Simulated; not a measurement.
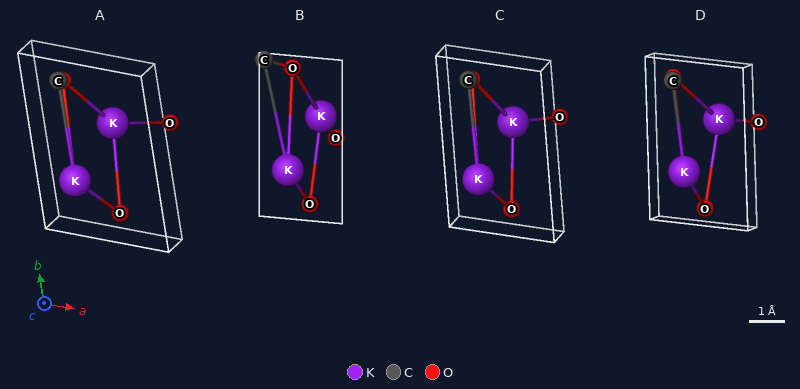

4 geometries from one relaxation of solid K2CO3 (built on the Li2TiO3-71 type type), in shuffled order. Style: ball-and-stick. Shown: the cell of the calculation, reduced to other axes, along the c axis. Lengths and directions refer to the drawn axes.

Case: shaken.

Theory: DFT, PBEsol, plane waves, PAW. Set-up: plane-wave cutoff 420 eV; k-point mesh 8 × 8 × 8; occupations fermi dirac; smearing width 0.05 eV; no spin polarisation; cell and atoms relaxed; force threshold 0.01 eV/Å; at most 120 steps.

> Order the frames from highest to lowest energy.

B, D, C, A. They are steps 0, 6, 15, 37, at +1930 meV per atom, +215 meV per atom, +70.9 meV per atom relative to the last. The atom that moves furthest relative to the cell is the C atom (1.10 Å roughly along [2 −1 0]). Largest moves by element: C 1.10 Å, O 0.92 Å, K 0.45 Å. The volume changes by +30.2 %, with a 2.484 → 3.705 Å (+49.2 %), b 5.181 → 5.590 Å (+7.9 %), c 6.251 → 5.551 Å (−11.2 %), α 112.9° → 114.7°, β 100.7° → 101.8°, γ 90.6° → 104.9°. Among the contacts that change: C–O 1.687 → 3.613 Å, C–K 3.604 → 5.349 Å, C–O 1.887 → 3.613 Å, K–K 2.484 → 3.705 Å. New bonds form: C–O (2.45 → 1.30 Å). Among the angles between lasting bonds that change: K–O–K 133.6° → 72.5°, O–K–O 69.8° → 115.7°, O–K–O 131.6° → 86.6°. The space group (tolerance 0.01 Å) goes from P1 (No. 1) to Cm (No. 8). Over 28 accepted moves (37 points after the start) the energy falls by 1930 meV per atom. The largest force component goes from 5.2 to 0.0076 eV/Å. Pressure: 4.08 GPa at the start and 0.01 GPa at the end. The line search rejected the trial steps at points 24, 26, 34, 35 of the run. At 5 points the geometry stayed and the basis and grid were re-selected for the new cell (energy shift of 74.3 meV per atom at most each time). The run took 12 min on 2 threads of Arm Neoverse V2, with other jobs on the host, peak memory 0.73 GiB.
